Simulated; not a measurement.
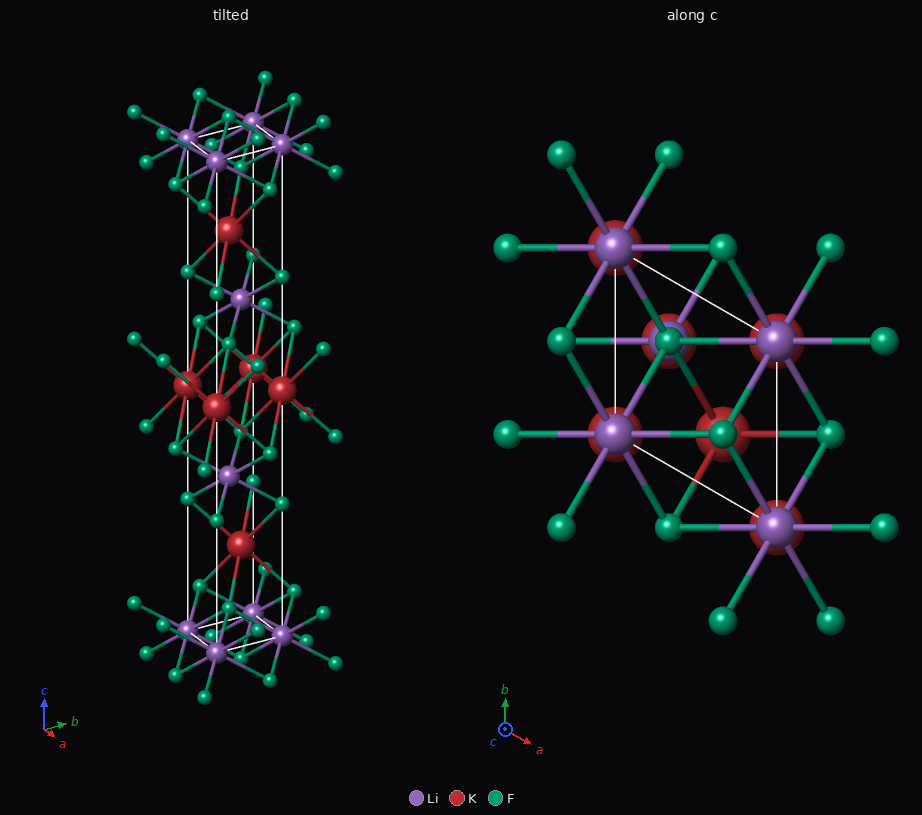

Crystal structure, ball-and-stick style, seen slightly off an axis and along the c axis. The conventional unit cell is outlined; an atom on or near a face, edge or corner is repeated at each equivalent position. Some atoms of the next cells are drawn as well.

KLiF2, α-NaFeO₂ type, space group R-3m (No. 166), a = 3.245 Å, b = 3.245 Å, c = 16.947 Å, α = 90.00°, β = 90.00°, γ = 120.00°. Starting structure: a structure type filled with these elements by a generator (whether the compound takes this form wasn't checked). Earlier steps of the study may have refined or changed the cell and positions. It went into a calculation with the program.

This one geometry was computed with an electronic-structure code (DFT, plane waves, PAW) at four levels of theory: r2SCAN, PBE, PBE0 and HSE06. It was relaxed beforehand with r2SCAN.

Which level gives the highest pressure at this volume, and what does that say about its equilibrium volume?

Answer. Highest: PBE (2.7 GPa), which points to the largest equilibrium volume. Lowest, with the smallest volume: r2SCAN (0.0 GPa). Levels within 0.5 GPa of each other can't be told apart.

How does the band gap change with the level of theory?

Answer. PBE: a gap of 6.70 eV, direct; r2SCAN: a gap of 7.45 eV, direct; HSE06: a gap of 8.77 eV, direct; PBE0: a gap of 9.54 eV, direct.

Collect the results in a table.

Answer.
| level | cutoff (eV) | k-mesh of the run's cell | gap (eV) | pressure (GPa) |
| --- | --- | --- | --- | --- |
| r2SCAN | 500 | 10×10×10 | 7.45 | 0.0 |
| PBE | 420 | 10×10×10 | 6.70 | 2.7 |
| PBE0 | 420 | 6×6×6 | 9.54 | 1.0 |
| HSE06 | 420 | 6×6×6 | 8.77 | 1.1 |

Gaps are taken on the k-mesh, the band path or extra points of each run.

Wall-clock times with 4 atoms in the input: PBE band structure, 14 s; r2SCAN single point, 23 s; PBE0 single point, 3.8 min; HSE06 single point, 5.5 min. They ran on 2 threads (processor not recorded). Launch command: `dft run input.yaml --threads 2 --pin off --max-ram 2211MiB --backend cpu --events-out ev --progress --plain --runs-dir out`. The times give a sense of scale, and aren't a controlled comparison. The program was a development build.
